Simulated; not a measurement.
# Molecular dynamics, with input and output: C3H12GaSi (part 2 of 2)

C3H12GaSi, multiplicity 2; UKS PBE0-D4/def2-SVP.

Geometry of the input (Å):
```
H  -1.5579  -0.1911  0.6333
C  -0.6881  1.0979  0.7682
Ga 0.9440  0.6158  -0.1840
C  2.4139  -0.2322  0.8214
C  1.0518  0.9113  -2.1304
Si -2.6182  -1.4210  0.6067
H  -1.4203  1.7697  0.3208
H  -0.7144  1.1326  1.8571
H  3.0242  -0.8778  0.1869
H  3.0722  0.5399  1.2324
H  2.0380  -0.8179  1.6632
H  0.1883  1.4534  -2.5187
H  1.9563  1.4691  -2.3878
H  1.1151  -0.0497  -2.6503
H  -2.9300  -1.8479  1.9964
H  -2.0085  -2.5580  -0.1361
H  -3.8665  -0.9940  -0.0790
```

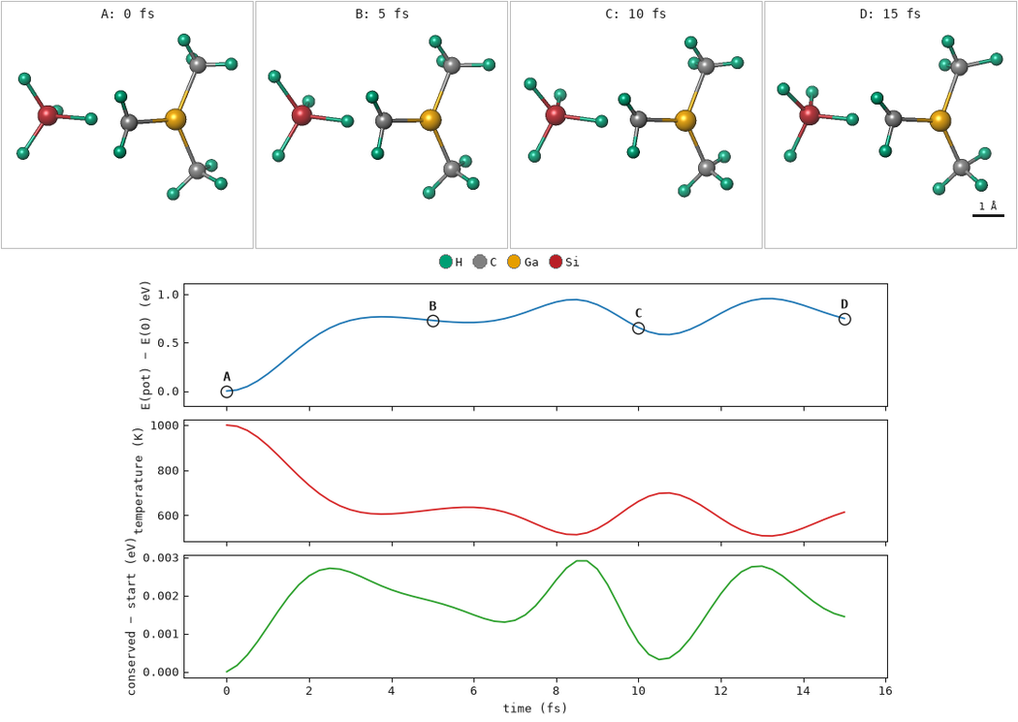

**Figure 1.** Frames of the molecular dynamics (ball-and-stick, seen at a tilt) above the curves, on which the letters mark them. The trajectory kept here has 61 frames over 15 fs. The temperature starts at 1000 K, ranges from 509 to 1000 K and averages 583 K over the second half. The potential energy ends 0.749 eV above its first value. The conserved quantity stays within 0.0029 eV. After an unweighted best fit of the last frame on the first, the root-mean-square displacement is 0.32 Å, and H16 has moved furthest (0.62 Å).

```
Total energy: -63533.64060833 eV, -2334.8182277076 hartree
Atom 0 at    -1.549126    -0.465074     0.560494 Å, force     0.204399     0.266408     0.019736 eV/Å
Atom 1 at    -0.712038     1.119998     0.628268 Å, force    -0.569508     0.783359     1.486601 eV/Å
Atom 2 at     0.981139     0.659786    -0.137827 Å, force    -1.057041     0.746719    -1.371624 eV/Å
Atom 3 at     2.399411    -0.227490     0.714268 Å, force     1.701633     0.251219    -0.369798 eV/Å
Atom 4 at     1.040506     0.780503    -2.081867 Å, force     2.130886     1.303874    -2.199678 eV/Å
Atom 5 at    -2.670824    -1.455845     0.602611 Å, force    -0.528925    -0.335634    -0.133803 eV/Å
Atom 6 at    -1.637068     1.729994     0.431944 Å, force     0.922467    -0.492569    -0.389925 eV/Å
Atom 7 at    -0.626327     0.998394     1.728296 Å, force    -0.298697     0.039617    -0.070579 eV/Å
Atom 8 at     3.095518    -0.444239    -0.147030 Å, force    -0.554530    -0.640179     0.841973 eV/Å
Atom 9 at     2.997734     0.473265     1.301009 Å, force     0.047562     0.314474     0.437610 eV/Å
Atom 10 at     2.128005    -1.041899     1.378193 Å, force     0.119135    -0.630062    -0.027055 eV/Å
Atom 11 at     0.225543     1.415819    -2.497815 Å, force     0.149654    -0.450752     0.173905 eV/Å
Atom 12 at     2.046400     1.187613    -2.682576 Å, force    -2.331381    -1.212211     1.741653 eV/Å
Atom 13 at     0.887487    -0.279741    -2.393525 Å, force     0.015655     0.360553    -0.214415 eV/Å
Atom 14 at    -2.670509    -2.211131     1.877203 Å, force    -0.004466    -0.118059     0.201454 eV/Å
Atom 15 at    -2.526017    -2.369485    -0.542592 Å, force     0.150145    -0.403142    -0.273502 eV/Å
Atom 16 at    -3.987074    -0.798104     0.392501 Å, force    -0.096988     0.216386     0.147448 eV/Å
Dipole moment:     0.072334     0.031751     0.179802 e Å
```

## Trajectory as extended XYZ (Å, eV, eV/Å), 6 of the 61 frames kept, from step=0 to step=60
```
17
Properties=species:S:1:pos:R:3:forces:R:3 step=0 time_fs=0.0 energy=-63534.38992 temperature=1000.0
H    -1.5579   -0.1911    0.6333    0.0666   0.0913   0.0067
C    -0.6881    1.0979    0.7682    0.1774  -0.2340  -0.1763
Ga    0.9440    0.6158   -0.1840    0.0214   0.0023  -0.0086
C     2.4139   -0.2322    0.8214   -0.2432   0.1221  -0.1696
C     1.0518    0.9113   -2.1304   -0.0269  -0.0418   0.3150
Si   -2.6182   -1.4210    0.6067    0.0487   0.0435  -0.0037
H    -1.4203    1.7697    0.3208   -0.2107   0.2035  -0.1409
H    -0.7144    1.1326    1.8571    0.0024   0.0099   0.3247
H     3.0242   -0.8778    0.1869    0.1725  -0.1773  -0.1749
H     3.0722    0.5399    1.2324    0.1724   0.2096   0.1079
H     2.0380   -0.8179    1.6632   -0.1017  -0.1586   0.2351
H     0.1883    1.4534   -2.5187   -0.2400   0.1529  -0.1117
H     1.9563    1.4691   -2.3878    0.2463   0.1477  -0.0682
H     1.1151   -0.0497   -2.6503    0.0191  -0.2567  -0.1354
H    -2.9300   -1.8479    1.9964   -0.0338  -0.0426   0.1383
H    -2.0085   -2.5580   -0.1361    0.0557  -0.1135  -0.0719
H    -3.8665   -0.9940   -0.0790   -0.1259   0.0415  -0.0664
17
Properties=species:S:1:pos:R:3:forces:R:3 step=12 time_fs=3.0 energy=-63533.66038 temperature=625.1
H    -1.4788   -0.2816    0.6289   -0.2630   0.2533  -0.0513
C    -0.6966    1.1029    0.7323   -0.7670   0.6896  -0.8262
Ga    0.9535    0.6237   -0.1721   -0.4044   0.1505  -0.6200
C     2.4023   -0.2166    0.7985    0.6736  -0.6472  -2.3085
C     1.0418    0.8884   -2.1220    3.1105   0.6151  -0.3374
Si   -2.6258   -1.4259    0.6110   -1.2975   0.1067  -0.9157
H    -1.5134    1.8061    0.3423    1.0758  -0.9424   0.4868
H    -0.6186    1.0728    1.8091   -0.2807   0.1408   0.7724
H     2.9937   -0.8945    0.1059   -0.1224   1.1384   0.4068
H     2.9917    0.5582    1.2526    0.8785   0.4833   0.3052
H     2.1194   -0.9047    1.5307   -0.9615  -1.1182   1.9120
H     0.1498    1.3905   -2.4735   -0.1910   0.6277  -0.4165
H     2.1174    1.4394   -2.4465   -3.0504  -1.2814   0.6917
H     1.0591   -0.1101   -2.5962    0.1323   0.0527  -0.0373
H    -2.8687   -1.9262    2.0080   -0.0409   0.0290  -0.1808
H    -2.1308   -2.5267   -0.2851    0.0549  -0.0314   0.2049
H    -4.0141   -0.9749   -0.0992    1.4534  -0.2664   0.9139
17
Properties=species:S:1:pos:R:3:forces:R:3 step=24 time_fs=6.0 energy=-63533.68210 temperature=635.7
H    -1.4222   -0.3513    0.6204   -0.5600   0.2669  -0.0846
C    -0.7090    1.1115    0.6926    0.6862  -0.3919   1.6130
Ga    0.9625    0.6317   -0.1610   -1.0052   0.3951  -1.1627
C     2.3948   -0.2065    0.7636    0.3508  -1.8554   1.9763
C     1.0510    0.8694   -2.1159    0.2766  -0.2439  -0.3783
Si   -2.6370   -1.4305    0.6127   -1.0634  -0.3227  -1.1655
H    -1.5309    1.7765    0.3969    0.0790  -0.0935  -0.0646
H    -0.5483    1.0258    1.8102   -0.6447   0.3092  -0.8064
H     2.9602   -0.8271    0.0511    0.5836   0.6710  -0.1731
H     2.9738    0.6034    1.2907    0.0415  -0.8948  -0.4348
H     2.1334   -1.0509    1.5248    0.0146   1.7061  -0.7211
H     0.1055    1.3729   -2.4585    1.0447   0.0359  -0.0439
H     2.0459    1.3141   -2.4535   -1.3573  -0.1770   0.1138
H     1.0133   -0.1656   -2.5449    0.0977   0.4277   0.1354
H    -2.8110   -2.0021    2.0051   -0.0633   0.0904  -0.3745
H    -2.2482   -2.4973   -0.4156    0.0637   0.1800   0.5882
H    -4.0475   -0.9755   -0.0470    1.4555  -0.1031   0.9827
17
Properties=species:S:1:pos:R:3:forces:R:3 step=36 time_fs=9.0 energy=-63533.49745 temperature=541.1
H    -1.4128   -0.3992    0.6048   -0.7083   0.1372  -0.0723
C    -0.7165    1.1174    0.6630    1.8151  -1.1371   1.7719
Ga    0.9703    0.6402   -0.1514   -1.3409   0.6544  -1.5571
C     2.3900   -0.2085    0.7407    0.3932  -1.3452   2.6216
C     1.0590    0.8471   -2.1103   -4.8674  -2.2307   1.9855
Si   -2.6512   -1.4361    0.6109    0.4934  -0.8183  -0.7339
H    -1.5455    1.7409    0.4459   -1.0115   0.7675  -0.5605
H    -0.5304    1.0036    1.7589   -0.6224   0.2483  -0.2795
H     2.9748   -0.7036   -0.0183    0.8496   0.0044  -0.5018
H     2.9659    0.5838    1.2977   -0.0679  -0.7945  -0.4034
H     2.1417   -1.0742    1.4770    0.1357   1.5542  -0.8432
H     0.1379    1.3636   -2.4508    0.5762   0.0944  -0.1094
H     1.9101    1.1927   -2.4706    4.3973   2.2147  -2.0511
H     0.9751   -0.1909   -2.4844   -0.0435  -0.0423  -0.0177
H    -2.7588   -2.0710    1.9725   -0.0769   0.0411  -0.2320
H    -2.3591   -2.4545   -0.4980    0.1963   0.1140   0.6347
H    -3.9665   -0.9817    0.0848   -0.1179   0.5379   0.3482
17
Properties=species:S:1:pos:R:3:forces:R:3 step=48 time_fs=12.0 energy=-63533.58744 temperature=587.2
H    -1.4618   -0.4350    0.5834   -0.4867   0.0385  -0.0160
C    -0.7135    1.1170    0.6447   -0.4472   0.6479  -0.1118
Ga    0.9765    0.6495   -0.1436   -1.1979   0.7570  -1.6024
C     2.3889   -0.2194    0.7328    1.7324   0.6699  -2.1707
C     1.0438    0.8132   -2.0949    2.5140   0.3657  -0.4165
Si   -2.6636   -1.4442    0.6070    2.1631  -1.2608  -0.0642
H    -1.6197    1.7516    0.4533    0.8406  -0.5081  -0.2979
H    -0.5635    1.0008    1.6955   -0.3059  -0.0338   1.4700
H     3.0487   -0.5729   -0.1149   -0.4271   0.0535   0.8918
H     2.9592    0.5073    1.2782    0.6585   0.6812   0.6092
H     2.1547   -0.9922    1.3777   -0.6175  -2.0777   1.6032
H     0.2091    1.3684   -2.4565   -0.9197   0.6859  -0.5382
H     2.0181    1.2042   -2.6049   -1.5167  -0.5736   0.9253
H     0.9340   -0.2203   -2.4269   -0.0735  -0.4755  -0.3212
H    -2.7128   -2.1371    1.9213   -0.0436  -0.1027   0.1025
H    -2.4535   -2.4038   -0.5292    0.2723  -0.1994   0.2138
H    -3.9029   -0.9389    0.2456   -2.1453   1.3319  -0.2768
17
Properties=species:S:1:pos:R:3:forces:R:3 step=60 time_fs=15.0 energy=-63533.64057 temperature=614.3
H    -1.5491   -0.4651    0.5605    0.2044   0.2664   0.0197
C    -0.7120    1.1200    0.6283   -0.5695   0.7834   1.4866
Ga    0.9811    0.6598   -0.1378   -1.0570   0.7467  -1.3716
C     2.3994   -0.2275    0.7143    1.7016   0.2512  -0.3698
C     1.0405    0.7805   -2.0819    2.1309   1.3039  -2.1997
Si   -2.6708   -1.4558    0.6026   -0.5289  -0.3356  -0.1338
H    -1.6371    1.7300    0.4319    0.9225  -0.4926  -0.3899
H    -0.6263    0.9984    1.7283   -0.2987   0.0396  -0.0706
H     3.0955   -0.4442   -0.1470   -0.5545  -0.6402   0.8420
H     2.9977    0.4733    1.3010    0.0476   0.3145   0.4376
H     2.1280   -1.0419    1.3782    0.1191  -0.6301  -0.0271
H     0.2255    1.4158   -2.4978    0.1497  -0.4508   0.1739
H     2.0464    1.1876   -2.6826   -2.3314  -1.2122   1.7417
H     0.8875   -0.2797   -2.3935    0.0157   0.3606  -0.2144
H    -2.6705   -2.2111    1.8772   -0.0045  -0.1181   0.2015
H    -2.5260   -2.3695   -0.5426    0.1501  -0.4031  -0.2735
H    -3.9871   -0.7981    0.3925   -0.0970   0.2164   0.1474
```

## Results in brief

- outcome: finished
- mean temperature over the second half: 583 K
- trajectory: 60 steps, 15 fs
- ensemble: nve
- temperature in the input: 1000 K
- time step: 0.25 fs
- potential energy (last step): −63533.6406 eV
- mean-field energy (last step): −63533.3451 eV
- dispersion energy (last step): −0.2955 eV
- ⟨S²⟩ (last step): 0.755
- SCF solution under orbital rotations (last step): stable
- largest force (length of the vector) (last step): 3.329 eV/Å
- dipole moment (last step): 0.94 D
- wall time: 1.9 min (CPU time 2.8 min)
- peak memory: 0.94 GiB

So short a trajectory is not equilibrated.

Hardware used: one NVIDIA H100 GPU, with 4 threads of AMD EPYC 7R13. The host and GPU were shared with other jobs. The program was a development build.
